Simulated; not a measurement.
**C4H12Cl2NiSe2 (charge +1, doublet): density, localisation and related maps**

The calculation's input:

```
crystal:
  periodic: [false, false, false]
  atoms:
    - {symbol: Ni, position_ang: [0.668733, 0.729390, -0.005998]}
    - {symbol: Cl, position_ang: [1.920795, 1.295832, 1.624024]}
    - {symbol: Cl, position_ang: [1.119142, 1.991810, -1.664618]}
    - {symbol: Se, position_ang: [-1.592352, 0.545952, -0.650968]}
    - {symbol: C, position_ang: [-1.575694, 0.126426, -2.558837]}
    - {symbol: C, position_ang: [-2.117352, 2.426458, -0.748729]}
    - {symbol: H, position_ang: [-0.867204, 0.811236, -3.059831]}
    - {symbol: H, position_ang: [-2.608853, 0.247568, -2.935561]}
    - {symbol: H, position_ang: [-1.255175, -0.926641, -2.658454]}
    - {symbol: H, position_ang: [-1.439450, 2.949509, -1.447222]}
    - {symbol: H, position_ang: [-3.171973, 2.456355, -1.083771]}
    - {symbol: H, position_ang: [-2.029203, 2.840783, 0.272758]}
    - {symbol: Se, position_ang: [0.678818, -1.533170, 0.663182]}
    - {symbol: C, position_ang: [0.282816, -1.530079, 2.576167]}
    - {symbol: C, position_ang: [2.596506, -1.904175, 0.741497]}
    - {symbol: H, position_ang: [0.912538, -0.762207, 3.062015]}
    - {symbol: H, position_ang: [0.493205, -2.545807, 2.960630]}
    - {symbol: H, position_ang: [-0.791940, -1.296408, 2.686905]}
    - {symbol: H, position_ang: [3.072066, -1.180280, 1.427577]}
    - {symbol: H, position_ang: [2.714108, -2.949839, 1.084898]}
    - {symbol: H, position_ang: [2.990467, -1.792726, -0.285664]}
basis:
  gaussian: {orbitals: def2-TZVP, fitting: {mean_field: def2-universal-jkfit}, initial_orbitals: start.molden}
total_charge: 1
magnetization: {spin_polarized: true, initial_magnetization: 1}
hamiltonian: {xc: pbe0, dispersion: d4}
scf: {omitted_lower_state_checks: [starts]}
output: {orbitals: {seedname: orbitals}}
```

Command:

```sh
dft run in.yaml --threads 2 --pin off --events-out ev --progress --plain --max-ram 22528MiB --backend cuda --devices 0, --max-vram 18GiB
```

Geometry: PBE-D4/def2-SVP; ⟨S²⟩ = 0.86, above the pure value of 0.75.

Computed with UKS PBE0-D4/def2-TZVP.

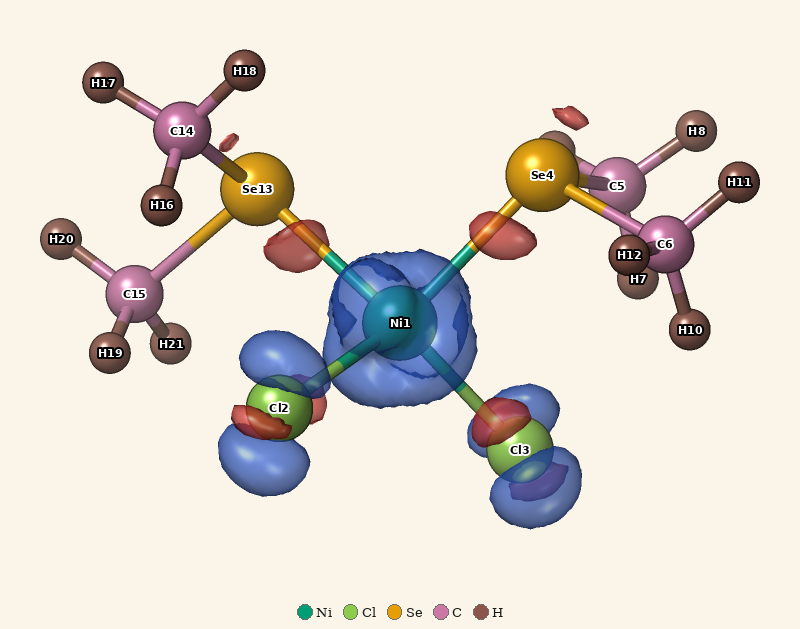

Figure 1. Isosurfaces of the spin density (α minus β) at +0.03 (blue) and −0.03 e/Å³ (red), seen from one side.

> Where is the unpaired spin?

The unpaired spin (1 electron) lies mostly on Ni1 (about 1.0), in electrons by Hirshfeld's partition, with opposite, polarisation-induced spin on Se4 and Se13.

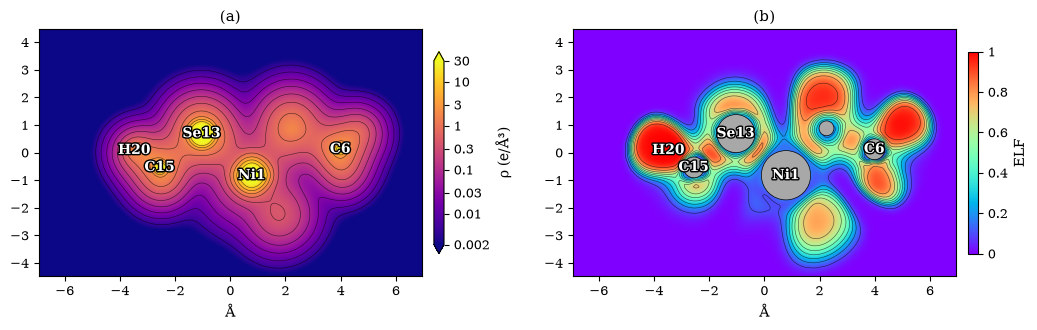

Figure 2. (a) total electron density; (b) ELF on the plane of atoms Se13, C15 and H20. Grey discs cover the atomic cores in the ELF map.

> Read the bonding off the picture.

- Atoms in the plane: Ni, C, Se and H.
- C–Se (1.95 Å): the density is about 1 e/Å³ at the midpoint; the ELF peaks at about 0.90 between the atoms, as expected for a shared electron pair.
- Ni–Se (2.36 Å): the density is about 0.56 e/Å³ at the midpoint; the ELF peaks at about 0.85 between the atoms.
- C–H (1.11 Å): ρ at the midpoint is about 2 e/Å³; the ELF climbs to about 1 towards the hydrogen, as it does in any bond to H: a covalent bond by its length.

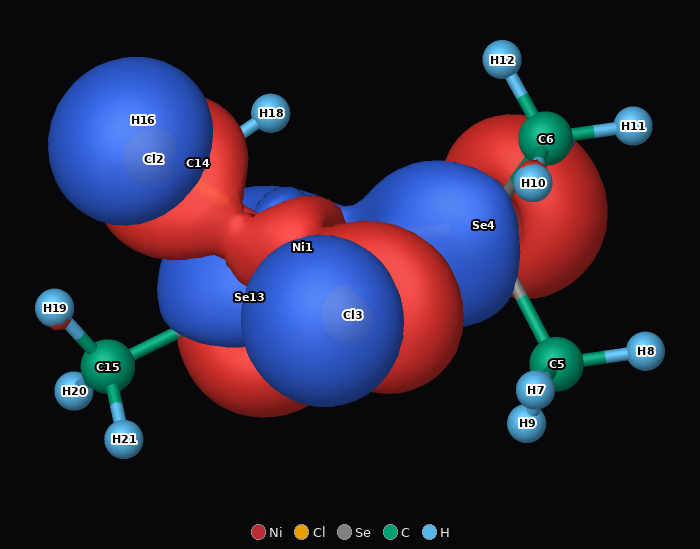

Figure 3. The HOMO (α) at ±0.08 Å⁻³ᐟ² (blue and red are the two phases), seen at an oblique angle.

> Describe this orbital and give its energy.

It lies mainly on Cl2 (about 25 %), Cl3 (about 25 %), Se4 (about 20 %), Se13 (about 20 %) and Ni1 (about 10 %). Its energy is −11.40 eV.

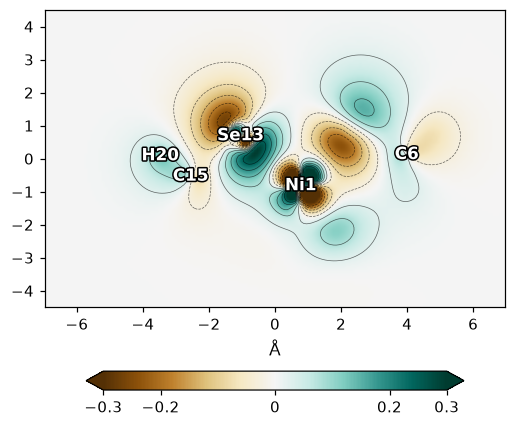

Figure 4. The LUMO (α) on the plane of atoms Se13, C15 and H20 (values in Å⁻³ᐟ²; the overall sign is arbitrary).

> What is the character of this orbital?

It lies mainly on Ni1 (about 25 %), Se4 (about 20 %), Se13 (about 20 %), Cl2 (about 15 %) and Cl3 (about 15 %). Its energy is −8.79 eV.

Cost: the PBE0-D4/def2-TZVP single point behind this (21 atoms in its input) took 5.5 s of wall time on one NVIDIA H100 GPU, with 2 threads of AMD EPYC 7R13. The host and GPU were shared with other jobs. The program was a development build.
